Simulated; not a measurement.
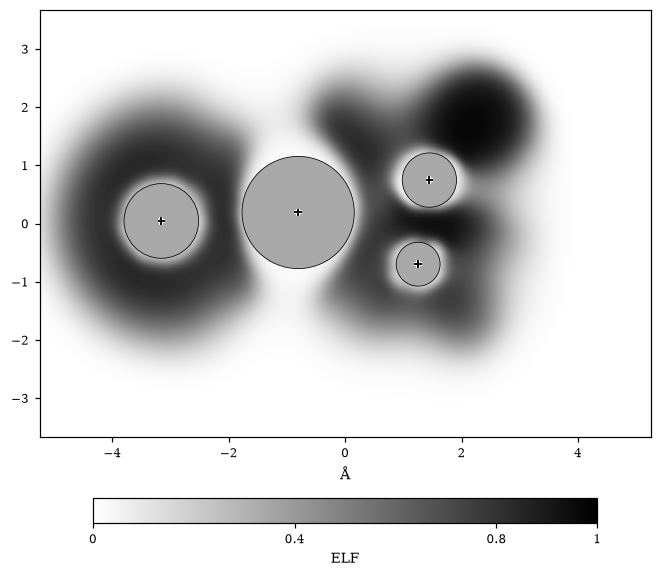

The electron localisation function on a plane through atoms (crosses mark nuclei in the plane; grey discs cover the cores).

All numbers below come from isolated molecule in a Gaussian basis; Kohn-Sham density functional theory, functional PBE0.

Candidates:
A. CH$_{3}$BBrMg (doublet)
B. AgH$_{3}$SSiZn
C. C$_{2}$H$_{5}$AlBBr

Q: Which candidate gave the map?

A: Candidate A: CH$_{3}$BBrMg on the plane of atoms C1, Mg4 and B2, which holds C, B, Br and Mg. C–B (1.46 Å): the ELF peaks at about 0.95 between the atoms: localised, covalent bonding. C–Mg (2.24 Å): the ELF peaks at about 0.80 in the valence shell of C, 0.8 Å from its nucleus, and is about 0.55 at the midpoint.

Run times: 3 timed runs behind this (inputs of 7 to 10 atoms) took 12 to 14 s of wall time each, on 2 threads of Arm Neoverse V1. The hosts were shared, so the times are rough. The program was a development build.
